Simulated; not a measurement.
# NaC4: what a guessed cell relaxes into, part 3 of 3

The task: take a trial cell of NaC4 to zero force and stress, then test the end with a random kick.

DFT PBE, scalar-relativistic, plane waves, PAW. Earlier steps stand in the parts before.

## (5) Reference for the kick test

Contents of input.yaml:

```yaml
crystal:
  lattice:
    - [-2.5283441537, 0.0, 0.0]
    - [0.0, 0.0, -4.8387817318]
    - [0.0, -8.6341973064, 0.0]
  atoms:
    - { symbol: Na, position: [0.5, 0.5, 0.75] }
    - { symbol: Na, position: [0.5, 0.5, 0.25] }
    - { symbol: C, position: [0.5, 0.0, 0.9167760546] }
    - { symbol: C, position: [0.5, 0.0, 0.4167760546] }
    - { symbol: C, position: [1.0, 0.0, 0.6656809409] }
    - { symbol: C, position: [1.0, 0.0, 0.1656809409] }
    - { symbol: C, position: [1.0, 0.0, 0.8343190591] }
    - { symbol: C, position: [1.0, 0.0, 0.3343190591] }
    - { symbol: C, position: [0.5, 0.0, 0.5832239454] }
    - { symbol: C, position: [0.5, 0.0, 0.0832239454] }
basis:
  ecutwfc: 420
kpoints:
  mp_grid: { grid: [8, 4, 4] }
hamiltonian:
  xc: pbe
scf:
  occupations: { method: gaussian, width: 0.2 }
  lower_state_search: "off"
output:
  forces: true
  stress: true
  eigenvalues: true
```

Launch:

```bash
$ dft run input.yaml --threads 1 --pin off --max-ram 2048MiB --backend cpu --events-out ev --progress --plain --runs-dir out
```

The program printed, shortened:

```text
[...]
SCF converged after 7 iterations
Free energy (F): -4978.789515 eV
[...]
E sigma→0 (E₀):  -4978.763547 eV
Entropy (-TS):   -0.051936 eV (-5.194 meV/atom)
Fermi energy:    8.136877 eV
[...]
--- Forces (eV/Å), atoms counted from 1 ---
  atom   1  Na     0.00000000     0.00000000     0.00000000
  atom   2  Na     0.00000000     0.00000000     0.00000000
  atom   3  C      0.00000000    -0.19569765     0.00000000
[...]
  atom   5  C     -0.00000000    -0.20748256     0.00000000
  atom   6  C     -0.00000000    -0.20748256     0.00000000
  atom   7  C      0.00000000     0.20748256     0.00000000
  atom   8  C      0.00000000     0.20748256     0.00000000
[...]
--- Stress (GPa, compression-positive) ---
        0.638633       0.000000       0.000000
        0.000000      -1.028721       0.000000
        0.000000       0.000000       0.484384
  P = ⅓ Tr σ = 0.0314 GPa (0.314 kbar)
--- Band table (eV; the first three rows and the last of 45) ---
[...]
```

It took 4.5 s on 1 thread of Intel Xeon 6975P-C (Granite Rapids), shared host; peak memory 0.46 GiB.

The cell holds 10 atoms, 2 times the relaxed one.

## (6) Kicked and relaxed without symmetry

Atoms are moved at random (σ = 0.05 Å a coordinate) and the cell is strained at random (σ = 1.5 % a component).

Contents of input.yaml:

```yaml
crystal:
  lattice:
    - [-2.5320285577, 0.0678742097, -0.0331261872]
    - [-0.0633973778, -0.051774777, -4.9991174159]
    - [0.231787796, -8.6439644578, -0.0923855765]
  atoms:
    - { symbol: Na, position: [0.521428378, 0.5193123032, 0.7510993244] }
    - { symbol: Na, position: [0.5069424648, 0.5086130325, 0.2514738194] }
    - { symbol: C, position: [0.4935325545, -0.0003767151, 0.9184551344] }
    - { symbol: C, position: [0.469564077, 0.0035804769, 0.4132519183] }
    - { symbol: C, position: [0.996204089, -0.0097051312, 0.6740510256] }
    - { symbol: C, position: [1.0093124536, -0.0118404057, 0.1696955104] }
    - { symbol: C, position: [0.9718330594, 0.0142903092, 0.8294344981] }
    - { symbol: C, position: [1.0279593041, -0.0107953654, 0.3262359725] }
    - { symbol: C, position: [0.5277009266, -0.0154094635, 0.5755276813] }
    - { symbol: C, position: [0.4755226929, 0.002330959, 0.0907751157] }
basis:
  ecutwfc: 420
kpoints:
  mp_grid: { grid: [8, 4, 4] }
hamiltonian:
  xc: pbe
scf:
  occupations: { method: gaussian, width: 0.2 }
  lower_state_search: "off"
output:
  forces: true
  stress: true
  eigenvalues: true
relax:
  adjacent_minimum: "off"
  f_tol: 0.025
  max_steps: 60
  cell: { stress_tol: 0.25 }
```

Launch:

```bash
$ dft run input.yaml --threads 1 --pin off --max-ram 2048MiB --backend cpu --events-out ev --progress --plain --runs-dir out
```

The program printed:

```text
Warning: RAYON_NUM_THREADS=1 ignored (pool sized by the plan → 1); use --threads N
[... 9 set-up lines as earlier in the session ...]
Crystal: 10 atoms, lattice volume = 109.305 Å³
Basis set: ecut = 420 eV, 2143 PW (Γ), exchange–correlation on 36×72×120 points (8 copies of the dense FFT grid, shifted against one another)
Bands: 35, of which v1, the nominal top of the filled ones, is band 25 counted from 1 (24 counted from 0)
Symmetry: 1 space group operations
Space group: P1 (ITA 1), of the structure as read, at distance tolerance 4.8e-5 Å
k-points: 68 of 128 (time reversal used)
[... 8 set-up lines as earlier in the session ...]
SCF iter   1: F=—  HF=-4977.071902 eV  |F-HF|=—  |Δ(HF+E_count)|=         —  Δρ=5.22e-3  dr2=8.79e-2  ethr=1.77e-3  ⟨swp⟩=7.7  Hψ=11233  notcnv=0  defer=1
preconditioner: auto → LDOS  [metal: Δε(μ)=0.025 eV  Ē_g=13.889 eV  σ=0.200 eV  W_gap=0.07  n_scr=16 (ndim 8)  ℏωp=20.7 eV  f_vac=0.056  D(μ)=2.54/eV (n_scr^D=14)  β→1.0]
SCF iter   2: F=—  HF=-4977.064503 eV  |F-HF|=—  |Δ(HF+E_count)|=   7.40e-3  Δρ=1.69e-3  dr2=4.80e-3  ethr=1.76e-4  ⟨swp⟩=2.3  Hψ=3922  notcnv=0  defer=1
SCF iter   3: F=—  HF=-4977.064524 eV  |F-HF|=—  |Δ(HF+E_count)|=   2.10e-5  Δρ=7.57e-4  dr2=1.03e-3  ethr=9.61e-6  ⟨swp⟩=2.0  Hψ=3774  notcnv=0  defer=1
SCF iter   4: F=—  HF=-4977.064303 eV  |F-HF|=—  |Δ(HF+E_count)|=   2.20e-4  Δρ=2.02e-4  dr2=4.72e-5  ethr=2.07e-6  ⟨swp⟩=2.0  Hψ=3825  notcnv=0  defer=1
SCF iter   5: F=—  HF=-4977.064280 eV  |F-HF|=—  |Δ(HF+E_count)|=   2.33e-5  Δρ=5.48e-5  dr2=3.90e-6  ethr=9.43e-8  ⟨swp⟩=2.0  Hψ=3818  notcnv=0  defer=1
SCF iter   6: F=—  HF=-4977.064280 eV  |F-HF|=—  |Δ(HF+E_count)|=   1.66e-7  Δρ=1.75e-5  dr2=4.92e-7  ethr=7.79e-9  ⟨swp⟩=2.1  Hψ=3817  notcnv=0  defer=1
SCF iter   7: F=-4977.064280 eV  HF=-4977.064280 eV  |F-HF|=1.02e-8  |Δ(HF+E_count)|=   2.09e-8  Δρ=4.54e-6  dr2=2.99e-8  ethr=2.00e-10  ⟨swp⟩=11.4  Hψ=11846  notcnv=0
SCF 1 converged in 7 iterations: F = -4977.064280 eV  dr2 = 2.99e-8
relax step   1: F+E_penalty+E_count = -4977.06428017 eV  Δ(F+E_penalty+E_count) = +0.000e0 eV  max|allowed force component| = 6.288e0 eV/Å  Δτ_max = 0.0000 Å  P = +3.522 GPa  Ω = 109.305 Å³  (7 SCF iters, dr2 threshold 1.00e-7 eV, accepted)
Crystal: 10 atoms, lattice volume = 109.291 Å³
Basis set: ecut = 420 eV, 2135 PW (Γ), exchange–correlation on 36×72×120 points (8 copies of the dense FFT grid, shifted against one another)
[... 2 set-up lines as earlier in the session ...]
iter 1 solved again at ethr=4.40e-4 eV; its pass at ethr=3.10e-3 eV (dr2=2.20e-1 eV) is discarded
SCF iter   1: F=—  HF=-4978.426221 eV  |F-HF|=—  |Δ(HF+E_count)|=         —  Δρ=1.62e-2  dr2=2.21e-1  ethr=4.40e-4  ⟨swp⟩=1.2  Hψ=14638  notcnv=0  defer=1
preconditioner: auto → LDOS  [metal: Δε(μ)=0.033 eV  Ē_g=14.022 eV  σ=0.200 eV  W_gap=0.09  n_scr=16 (ndim 8)  ℏωp=20.7 eV  f_vac=0.062  D(μ)=2.37/eV (n_scr^D=14)  β→1.0]
SCF iter   2: F=—  HF=-4978.376503 eV  |F-HF|=—  |Δ(HF+E_count)|=   4.97e-2  Δρ=6.52e-3  dr2=5.61e-2  ethr=4.40e-4  ⟨swp⟩=2.2  Hψ=4339  notcnv=0  defer=5
SCF iter   3: F=—  HF=-4978.360004 eV  |F-HF|=—  |Δ(HF+E_count)|=   1.65e-2  Δρ=7.91e-4  dr2=6.27e-4  ethr=1.12e-4  ⟨swp⟩=2.0  Hψ=3328  notcnv=0  defer=5
SCF iter   4: F=—  HF=-4978.360077 eV  |F-HF|=—  |Δ(HF+E_count)|=   7.39e-5  Δρ=1.85e-4  dr2=4.99e-5  ethr=1.25e-6  ⟨swp⟩=2.0  Hψ=3468  notcnv=0  defer=5
SCF iter   5: F=—  HF=-4978.360093 eV  |F-HF|=—  |Δ(HF+E_count)|=   1.58e-5  Δρ=5.05e-5  dr2=4.15e-6  ethr=9.99e-8  ⟨swp⟩=2.0  Hψ=3220  notcnv=0  defer=5
SCF iter   6: F=-4978.360095 eV  HF=-4978.360095 eV  |F-HF|=1.35e-7  |Δ(HF+E_count)|=   1.83e-6  Δρ=1.46e-5  dr2=3.53e-7  ethr=2.00e-9  ⟨swp⟩=10.7  Hψ=11794  notcnv=0
SCF 2 converged in 6 iterations: F = -4978.360095 eV  dr2 = 3.53e-7
relax step   2: F+E_penalty+E_count = -4978.36009494 eV  Δ(F+E_penalty+E_count) = -1.296e0 eV  max|allowed force component| = 3.729e0 eV/Å  Δτ_max = 0.0729 Å  P = -0.504 GPa  Ω = 109.291 Å³  energy of the carried Pulay correction = +3.211e-5 eV  (6 SCF iters, dr2 threshold 1.00e-6 eV, accepted)
Crystal: 10 atoms, lattice volume = 108.028 Å³
Basis set: ecut = 420 eV, 2119 PW (Γ), exchange–correlation on 36×72×120 points (8 copies of the dense FFT grid, shifted against one another)
iter 1 solved again at ethr=4.04e-4 eV; its pass at ethr=3.10e-3 eV (dr2=2.02e-1 eV) is discarded
SCF iter   1: F=—  HF=-4978.831200 eV  |F-HF|=—  |Δ(HF+E_count)|=         —  Δρ=1.65e-2  dr2=2.05e-1  ethr=4.04e-4  ⟨swp⟩=1.9  Hψ=13579  notcnv=0
preconditioner: auto → LDOS  [metal: Δε(μ)=0.028 eV  Ē_g=14.236 eV  σ=0.200 eV  W_gap=0.08  n_scr=16 (ndim 8)  ℏωp=20.8 eV  f_vac=0.061  D(μ)=2.59/eV (n_scr^D=14)  β→1.0]
SCF iter   2: F=—  HF=-4978.773156 eV  |F-HF|=—  |Δ(HF+E_count)|=   5.80e-2  Δρ=6.29e-3  dr2=4.37e-2  ethr=4.04e-4  ⟨swp⟩=2.0  Hψ=4167  notcnv=0
SCF iter   3: F=—  HF=-4978.757107 eV  |F-HF|=—  |Δ(HF+E_count)|=   1.60e-2  Δρ=6.61e-4  dr2=3.90e-4  ethr=8.73e-5  ⟨swp⟩=2.0  Hψ=3397  notcnv=0
SCF iter   4: F=—  HF=-4978.757173 eV  |F-HF|=—  |Δ(HF+E_count)|=   6.61e-5  Δρ=1.80e-4  dr2=4.27e-5  ethr=7.80e-7  ⟨swp⟩=2.0  Hψ=3490  notcnv=0
SCF iter   5: F=—  HF=-4978.757179 eV  |F-HF|=—  |Δ(HF+E_count)|=   6.11e-6  Δρ=5.16e-5  dr2=4.55e-6  ethr=8.55e-8  ⟨swp⟩=2.0  Hψ=3392  notcnv=0
SCF iter   6: F=-4978.757180 eV  HF=-4978.757180 eV  |F-HF|=4.79e-8  |Δ(HF+E_count)|=   5.57e-7  Δρ=1.03e-5  dr2=1.84e-7  ethr=2.00e-9  ⟨swp⟩=10.2  Hψ=12086  notcnv=0
SCF 3 converged in 6 iterations: F = -4978.757180 eV  dr2 = 1.84e-7
relax step   3: F+E_penalty+E_count = -4978.75717955 eV  Δ(F+E_penalty+E_count) = -3.971e-1 eV  max|allowed force component| = 1.082e0 eV/Å  Δτ_max = 0.0706 Å  P = +1.225 GPa  Ω = 108.028 Å³  energy of the carried Pulay correction = +3.058e-3 eV  (6 SCF iters, dr2 threshold 1.00e-6 eV, accepted)
[... 12 lines left out ...]
relax step   4: F+E_penalty+E_count = -4978.78965698 eV  Δ(F+E_penalty+E_count) = -3.248e-2 eV  max|allowed force component| = 3.936e-1 eV/Å  Δτ_max = 0.1114 Å  P = +0.372 GPa  Ω = 108.394 Å³  energy of the carried Pulay correction = +2.177e-3 eV  (7 SCF iters, dr2 threshold 1.00e-6 eV, accepted)
[... 10 lines left out ...]
relax step   5: F+E_penalty+E_count = -4978.79849813 eV  Δ(F+E_penalty+E_count) = -8.841e-3 eV  max|allowed force component| = 6.357e-2 eV/Å  Δτ_max = 0.0711 Å  P = -0.016 GPa  Ω = 109.303 Å³  energy of the carried Pulay correction = +4.820e-6 eV  (6 SCF iters, dr2 threshold 1.00e-6 eV, accepted)
[... 12 lines left out ...]
relax step   6: F+E_penalty+E_count = -4978.79912627 eV  Δ(F+E_penalty+E_count) = -6.281e-4 eV  max|allowed force component| = 1.979e-2 eV/Å  Δτ_max = 0.0432 Å  P = -0.053 GPa  Ω = 109.781 Å³  energy of the carried Pulay correction = -1.131e-3 eV  (7 SCF iters, dr2 threshold 2.53e-7 eV, accepted)
Initial wavefunctions: pseudopotential atomic-orbital guess (no wavefunctions were taken with the density)
iter 1 solved again at ethr=1.18e-7 eV; its pass at ethr=3.10e-3 eV (dr2=5.91e-5 eV) is discarded
SCF iter   1: F=—  HF=-4978.801969 eV  |F-HF|=—  |Δ(HF+E_count)|=         —  Δρ=3.04e-4  dr2=6.31e-6  ethr=1.18e-7  ⟨swp⟩=3.1  Hψ=16494  notcnv=0
preconditioner: auto → LDOS  [metal: Δε(μ)=0.035 eV  Ē_g=14.147 eV  σ=0.200 eV  W_gap=0.10  n_scr=16 (ndim 8)  ℏωp=20.7 eV  f_vac=0.047  D(μ)=2.75/eV (n_scr^D=14)  β→1.0]
SCF iter   2: F=—  HF=-4978.803139 eV  |F-HF|=—  |Δ(HF+E_count)|=   1.17e-3  Δρ=1.38e-5  dr2=2.62e-7  ethr=1.26e-8  ⟨swp⟩=2.0  Hψ=3930  notcnv=0
SCF iter   3: F=—  HF=-4978.803139 eV  |F-HF|=—  |Δ(HF+E_count)|=   7.67e-8  Δρ=4.26e-6  dr2=2.22e-8  ethr=5.24e-10  ⟨swp⟩=2.0  Hψ=3853  notcnv=0
SCF iter   4: F=—  HF=-4978.803139 eV  |F-HF|=—  |Δ(HF+E_count)|=   4.15e-9  Δρ=2.21e-6  dr2=6.35e-9  ethr=5.00e-12  ⟨swp⟩=9.1  Hψ=11270  notcnv=0
SCF iter   5: F=-4978.803139 eV  HF=-4978.803139 eV  |F-HF|=5.25e-10  |Δ(HF+E_count)|=   1.11e-9  Δρ=7.92e-7  dr2=7.45e-10  ethr=5.00e-12  ⟨swp⟩=4.0  Hψ=7526  notcnv=0
SCF 7 converged in 5 iterations: F = -4978.803139 eV  dr2 = 7.45e-10
relax step   7: F+E_penalty+E_count = -4978.80313874 eV  Δ(F+E_penalty+E_count) = -4.012e-3 eV  max|allowed force component| = 2.311e-2 eV/Å  Δτ_max = 0.0000 Å  P = -0.031 GPa  Ω = 109.781 Å³  stress off target by 2.48e-1 GPa  SCF on the basis re-selected at this cell (its energy is not comparable with the rows above)  (5 SCF iters)
basis re-selected at this cell: Δ(F+E_penalty+E_count) = -4.012e-3 eV, ΔP = +0.023 GPa vs the last step (what re-selecting the basis moved, of the pressure what is left beyond the Pulay correction that the steps carried, after the strain that the cell walked since its last selection, with what the two solves' SCF thresholds leave and, on support functions, any second-order correction that the steps lacked; it is no measure of the basis error at this ecutwfc). This SCF's stress stands 2.48e-1 GPa from its target on what of the cell is left free (relax.cell.stress_tol is 2.50e-1 GPa) and its largest allowed force component is 2.31e-2 eV/Å (relax.f_tol is 2.50e-2 eV/Å): within both
SCF converged after 5 iterations
Free energy (F): -4978.803139 eV
Harris-Foulkes:  -4978.803139 eV  (|F-HF|=5.25e-10)
Internal energy: -4978.748171 eV  (E = F + TS)
E sigma→0 (E₀):  -4978.775655 eV
Entropy (-TS):   -0.054967 eV (-5.497 meV/atom)
Fermi energy:    7.687188 eV
--- Per-component energies (eV) ---
  E_band       = -478.835835
  E_kinetic    = 970.125872
  E_local      = -3879.636070  (includes V_loc(G=0)·N_el)
  E_nonlocal   = 446.289801
  E_hartree    = 1347.794839
  E_xc         = -463.271233
  E_vxc        = -577.669122  (∫ρ·V_xc dr)
  E_paw        = -1320.529506  (= ΣΔE_a)
  E_vpaw       = -133.535937  (= ΣTr[D̂ρ^β])
  E_aug_tail   = 0.000006  (compensation charges beyond the density's cutoff)
  E_ewald      = -2079.521880
  E_smearing   = -0.054967  (= −TS)
  E_closure    = 0.000000  (closes the sum)
  Σ components = -4978.803139   (vs F -4978.803139, Δ=0.00e0)
--- Forces (eV/Å), atoms counted from 1 ---
  atom   1  Na     0.00063254     0.00492677     0.00214244
  atom   2  Na    -0.00079687    -0.00467755    -0.00150373
  atom   3  C     -0.01046656     0.00581615    -0.00346892
  atom   4  C      0.01610346    -0.00662280     0.00949030
  atom   5  C     -0.02311351     0.00930468    -0.00382015
  atom   6  C     -0.01774199    -0.00333735    -0.00085031
  atom   7  C      0.00264099    -0.00779739     0.00634876
  atom   8  C     -0.00714073     0.01085766    -0.00287064
  atom   9  C      0.01920569    -0.00363085    -0.00591368
  atom  10  C      0.02067702    -0.00483942     0.00044605
  max |Σ_I F_I| component: 1.10e-7 eV/Å
--- Stress (GPa, compression-positive) ---
       -0.164499       0.101762      -0.042072
        0.101762      -0.124205      -0.039729
       -0.042072      -0.039730       0.196400
  P = ⅓ Tr σ = -0.0308 GPa (-0.308 kbar)
--- Band table (eV; the first three rows and the last of 68) ---
  k-point 0: bands = ["-46.7269", "-46.7268", "-18.6032", "-18.6010", "-18.6003", "-18.5979", "-18.4474", "-18.4473", "-12.7268", "-11.3397", "-11.1863", "-7.4877", "-6.4835", "-1.2329", "-0.7124", "-0.7089", "0.0709", "0.3301", "0.5842", "1.4284", "1.4370", "3.4448", "3.6020", "3.9537", "6.0068", "7.7869", "7.9700", "8.0386", "12.8762", "13.1688", "13.2535", "13.2623", "13.6959", "13.7845", "13.9987"]
  k-point 1: bands = ["-46.7269", "-46.7268", "-18.6025", "-18.6010", "-18.6003", "-18.5986", "-18.4474", "-18.4473", "-12.6347", "-11.9034", "-10.4498", "-8.3747", "-5.4612", "-2.3491", "-1.1259", "-0.2813", "0.1619", "0.8625", "0.8688", "1.3746", "2.0874", "3.2357", "3.2479", "3.4292", "6.1337", "7.1432", "8.4537", "9.0879", "11.5618", "11.8486", "12.9548", "13.3946", "14.1071", "14.5696", "14.8138"]
  k-point 2: bands = ["-46.7269", "-46.7268", "-18.6013", "-18.6009", "-18.6003", "-18.5998", "-18.4474", "-18.4474", "-12.3646", "-12.3540", "-9.4832", "-9.4765", "-3.9582", "-3.9568", "-0.8178", "-0.7949", "0.4277", "0.4338", "2.2454", "2.2537", "2.4026", "2.4128", "2.7358", "2.7425", "6.4742", "6.5571", "9.8838", "9.8906", "10.3199", "10.4392", "13.1172", "13.1326", "14.4038", "14.4135", "15.8955"]
  k-point 67: bands = ["-46.6530", "-46.6530", "-19.0114", "-19.0113", "-18.5226", "-18.5219", "-18.5199", "-18.5198", "-8.3200", "-8.3148", "-8.2580", "-8.2450", "-5.3364", "-5.3260", "-5.2760", "-5.2734", "-0.7092", "-0.6992", "-0.6658", "-0.6612", "3.2631", "3.2698", "3.5729", "3.6133", "7.9991", "8.0146", "8.1142", "8.1477", "13.0415", "13.1321", "14.6055", "14.6266", "14.9224", "14.9615", "15.1008"]
--- Relaxed structure (6 steps of the walk, 6 accepted, 1 SCFs on fresh bases) ---
  F+E_penalty+E_count = -4978.80313874 eV   max|allowed force component| = 2.311e-2 eV/Å   (the final SCF, on the basis selected at the relaxed cell)
  cell:  # Å, volume = 109.7808 Å³
    - [-2.524905154887089, 0.0003344735117309871, -0.008420786467218902]
    - [-0.014344896590781225, -0.022244058447871872, -5.051582243925421]
    - [0.0017903823535495387, -8.607311138110756, -0.04203084061020497]
  atoms:
    - { symbol: Na, position: [0.500844439059302, 0.5004758322242786, 0.7550726437879418] }
    - { symbol: Na, position: [0.4990126252839774, 0.49958926449555835, 0.2449887272045159] }
    - { symbol: C, position: [0.4998270395981288, -1.6091439900851184e-5, 0.9168867923472227] }
    - { symbol: C, position: [0.5002738059052638, 8.630528181162184e-5, 0.4168919718500228] }
    - { symbol: C, position: [0.9998540604253515, -3.866648821571148e-5, 0.6660052073339381] }
    - { symbol: C, position: [0.9999594713603162, -0.00010436212636329373, 0.16603435027739447] }
    - { symbol: C, position: [0.9998689158555439, 0.00016841261708249247, 0.833934204074142] }
    - { symbol: C, position: [1.000136815273572, -7.114189415311119e-5, 0.33400981423956133] }
    - { symbol: C, position: [0.5001047780066713, -6.809860262680777e-5, 0.5830844145048498] }
    - { symbol: C, position: [0.5001180491318733, -2.1454167470885428e-5, 0.08309187448041193] }
```

It took 85 s on 1 thread of Intel Xeon 6975P-C (Granite Rapids), shared host; peak memory 0.53 GiB.

The steps of the relaxation:

| step | energy from step 1 (eV/cell) | largest force component (eV/Å) | pressure (GPa) | volume (Å³) |
| --- | --- | --- | --- | --- |
| 1 | 0.0000 | 6.2884 | 3.52 | 109.30 |
| 2 | -1.2958 | 3.7292 | -0.50 | 109.29 |
| 3 | -1.6929 | 1.0815 | 1.23 | 108.03 |
| 4 | -1.7254 | 0.3936 | 0.37 | 108.39 |
| 5 | -1.7342 | 0.0636 | -0.02 | 109.30 |
| 6 | -1.7348 | 0.0198 | -0.05 | 109.78 |
| 7 | -1.7389 | 0.0231 | -0.03 | 109.78 |

Step 1 is the start. Step 7 repeats the geometry before it on a plane-wave basis chosen anew for that cell, so its energy need not be comparable with the rows above.

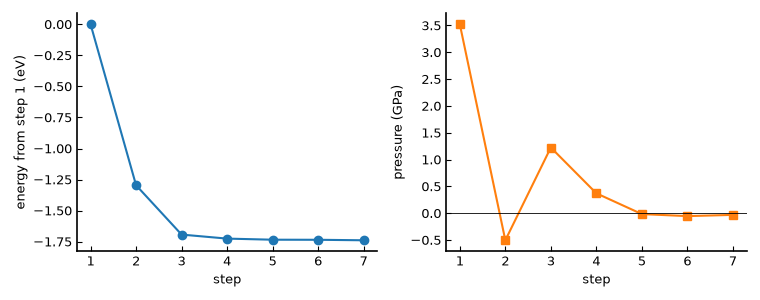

Energy and pressure along the relaxation.

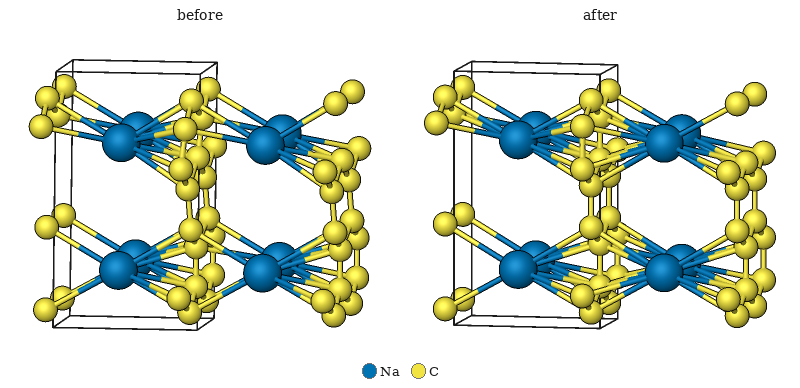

The structure before (left) and after (right) the relaxation, drawn at the same scale.

|  | before | after | change |
| --- | --- | --- | --- |
| a (Å) | 2.533 | 2.525 | -0.3 % |
| b (Å) | 5.000 | 5.052 | +1.0 % |
| c (Å) | 8.648 | 8.607 | -0.5 % |
| α (°) | 88.81 | 89.47 | +0.7 % |
| β (°) | 93.06 | 90.02 | -3.3 % |
| γ (°) | 88.54 | 89.65 | +1.2 % |
| volume (Å³/atom) | 10.93 | 10.98 | +0.4 % |
| shortest distance (Å) | 1.319 | 1.430 | +8.5 % |
| space group (0.01 Å) | P1 | P-1 | changed |

Against the unmoved cell on the same mesh the energy changed by -1.2 meV/atom and the volume by +3.9 %. At a tolerance of 0.1 Å, which suits this loose relaxation, its space group is P2/m.

## (7) Outcome

The summary covers parts 1 to 3. Changes of volume or cell count from the first structure of part 1.

| quantity | value |
| --- | --- |
| symmetry at the end (tolerance 0.05 Å) | space group Pmmm (No. 47) |
| conventional cell | a = 2.528 Å, b = 4.317 Å, c = 4.839 Å, α = 90.00°, β = 90.00°, γ = 90.00° |
| volume | 10.56 Å³/atom |
| energy over the elements | +0.16 eV/atom |
| gap on the mesh | none (metal) |

In words: The space group Pmmm (No. 47) is kept, and the volume per atom grows by 51.7 % from the first guess. With a positive formation energy it can't be a ground state. The kick test gives no clear verdict at this accuracy.
